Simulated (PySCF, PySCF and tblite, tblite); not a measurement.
# C7H7FS: a path driven as rotation about a bond, and NMR exchange, part 2 of 2

PySCF and tblite. Atoms count from 0. The steps go on from the part before.

## 9. Barriers, rates and exchange

What the job is given:

```
{"job": {"smiles": "FCSC1=C[C@@H]2[C@@H]3[C@H]1[C@H]23", "charge": 0, "mult": 1, "motion": "rotation", "what": "enol ether", "atoms": [3, 2], "drives": [{"terms": [["t", [4, 3, 2, 1], 0.5], ["t", [7, 3, 2, 1], 0.5]], "by": 180, "n": 12}], "study": "path", "level": {"kind": "nmr", "xc": "PBE0", "basis": "pcSseg-1"}, "fields": [100, 300, 600], "first": 5, "seed": 698, "kind": "path"}, "charge": 0, "multiplicity": 1}
F      3.065157    -0.538241    -1.200297
C      2.960394     0.109696    -0.008678
S      1.704921     1.420133    -0.037273
C      0.245899     0.461558    -0.043730
C      0.029612    -0.843018    -0.231853
C     -1.446219    -1.003012    -0.102450
C     -2.128168     0.267616    -0.571791
C     -1.097529     1.072156     0.188166
C     -1.979541     0.040291     0.858969
H      2.697203    -0.628267     0.753265
H      3.919616     0.589062     0.200248
H      0.711642    -1.639425    -0.449032
H     -1.917293    -1.968311    -0.207458
H     -2.934504     0.501611    -1.233476
H     -1.207018     2.130116     0.367623
H     -2.631771     0.036980     1.706356
```

The log of the run:

```text
stationary points (kcal/mol above the start)
  n  kind          group   xTB      DFT    lowest mode
  0  minimum      C1       0.00     0.00      40.9
  1  saddle       C1       2.35     1.40     -38.2
  2  minimum      C1       0.74    -0.24      44.1

GFN2-xTB energies: T/K, barrier G, reaction G (kcal/mol), k forward, k back (1/s)
 150.00     2.30     0.74   1.41e+09   1.66e+10
 200.00     2.39     0.73   1.01e+10   6.38e+10
 250.00     2.51     0.73   3.36e+10   1.45e+11
 298.15     2.63     0.72   7.39e+10   2.51e+11
 350.00     2.77     0.72   1.37e+11   3.84e+11
 400.00     2.91     0.71   2.15e+11   5.24e+11
 500.00     3.22     0.69   4.08e+11   8.21e+11

PBE0/pcSseg-1 + D3(BJ) energies: T/K, barrier G, reaction G (kcal/mol), k forward, k back (1/s)
 150.00     1.35    -0.24   3.39e+10   1.49e+10
 200.00     1.45    -0.25    1.1e+11   5.89e+10
 250.00     1.56    -0.25   2.26e+11   1.37e+11
 298.15     1.68    -0.26   3.66e+11   2.38e+11
 350.00     1.82    -0.26   5.35e+11   3.67e+11
 400.00     1.96    -0.27   7.07e+11   5.04e+11
 500.00     2.27    -0.29   1.06e+12   7.95e+11
```

Barriers by level (kcal/mol; entropies in cal/(mol K)). Zero-point and thermal terms come from xTB in every row. ΔG‡ leaves symmetry out; the rate counts one path; effective ΔG‡, where given, is the barrier that would give that rate by Eyring's equation alone:

```tsv
level	ΔE‡	with zero-point	ΔH‡	ΔS‡	ΔG‡ (298 K)	ΔE of reaction	k at 298 K (1/s)	effective ΔG‡
GFN2-xTB	2.35	2.13	1.67	-3.2	2.63	0.74	7.4e+10	2.63
PBE0/pcSseg-1 + D3(BJ)	1.40	1.19	0.72	-3.2	1.68	-0.24	3.7e+11	1.68
```

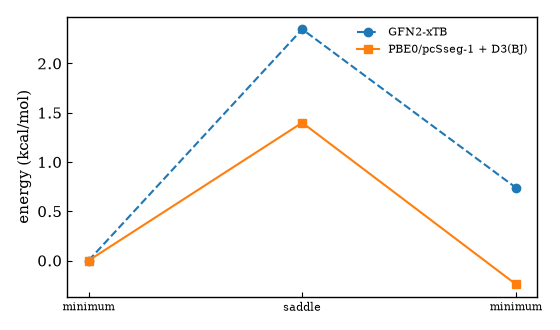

The xTB stationary points, at both levels.

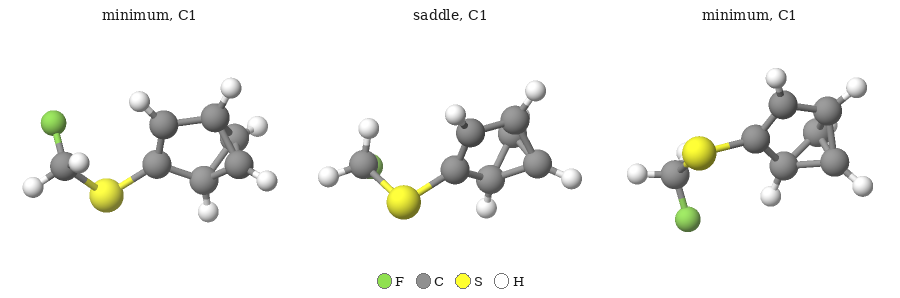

The stationary points in order.

Sites that the driver pairs across this motion, and where their lines would merge (no couplings; faster rotations or exchange between molecules can average them sooner):

```tsv
nucleus	sites: shielding (ppm)	proton frequency (MHz)	spread (Hz)	coalescence (K)	lines at 298 K
¹⁹F	F0: 391.6; F0 (end): 385.2	600	3599	below 40	–
¹³C	C4: 57.7; C4 (end): 50.3	600	1116	below 40	–
¹³C	C8: 135.1; C8 (end): 130.6	600	686	below 40	–
¹H	H14: 29.98; H14 (end): 29.56	600	250	below 40	–
¹³C	C3: 34.1; C3 (end): 35.5	600	212	below 40	–
¹³C	C6: 135.6; C6 (end): 136.6	600	145	below 40	–
¹³C	C1: 93.7; C1 (end): 92.9	600	130	below 40	–
¹H	H11: 25.86; H11 (end): 25.70	600	94	below 40	–
```

Rows that set an atom against itself at the end compare its shielding in the two forms.

## 10. Nudged elastic band

What the job is given:

```
{"job": {"spring": 200, "steps": 30, "start": "idpp", "xc": "GFN2-xTB", "basis": "xTB", "kind": "neb"}, "charge": 0, "multiplicity": 1}
F      3.065157    -0.538241    -1.200297
C      2.960394     0.109696    -0.008678
S      1.704921     1.420133    -0.037273
C      0.245899     0.461558    -0.043730
C      0.029612    -0.843018    -0.231853
C     -1.446219    -1.003012    -0.102450
C     -2.128168     0.267616    -0.571791
C     -1.097529     1.072156     0.188166
C     -1.979541     0.040291     0.858969
H      2.697203    -0.628267     0.753265
H      3.919616     0.589062     0.200248
H      0.711642    -1.639425    -0.449032
H     -1.917293    -1.968311    -0.207458
H     -2.934504     0.501611    -1.233476
H     -1.207018     2.130116     0.367623
H     -2.631771     0.036980     1.706356
```

The log of the run:

```text
image   E - E0 / eV
  0       0.0000
  1       0.2144
  2       0.3987
  3       0.4024
  4       0.3385
  5       0.1725
  6       0.0321
```

This input is unsound on purpose: springs far too stiff.

The run did not converge, so its numbers are no properties of the molecule.

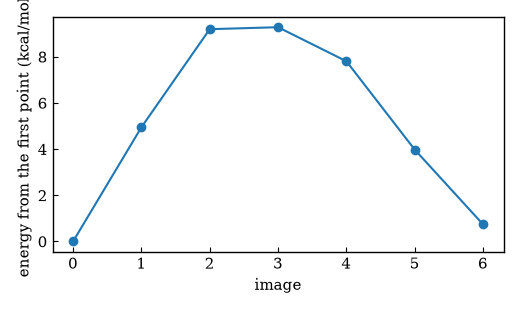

Energy along the band.

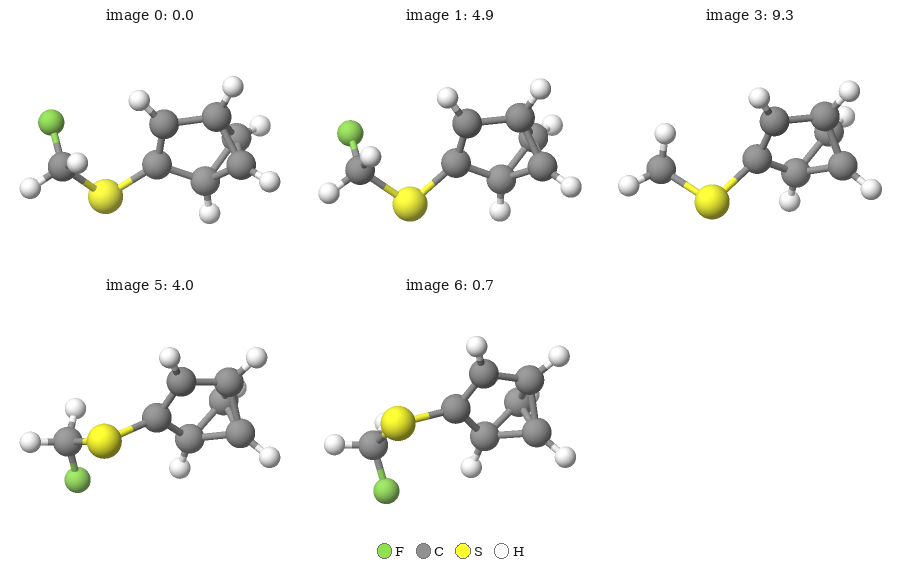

Images along the band, with energies in kcal/mol.

## 11. Summary of results

This closing draws on all 2 parts.

| quantity | value |
| --- | --- |
| barrier (PBE0/pcSseg-1 + D3(BJ)) | ΔE‡ 1.4, ΔG‡(298 K) 1.7 kcal/mol |
| barrier (GFN2-xTB) | ΔE‡ 2.4 kcal/mol |
| rate at 298 K | 3.7e+11 s⁻¹ |
| end of the path | -0.2 kcal/mol from the start |
| stages that failed or stayed incomplete | 1 |

The barrier is 1.4 kcal/mol at the DFT level (xTB: 2.4); with thermal terms and the count of paths the DFT value gives a rate of 3.7e+11 s⁻¹ at 298 K. An error of 1.4 kcal/mol changes that rate tenfold.
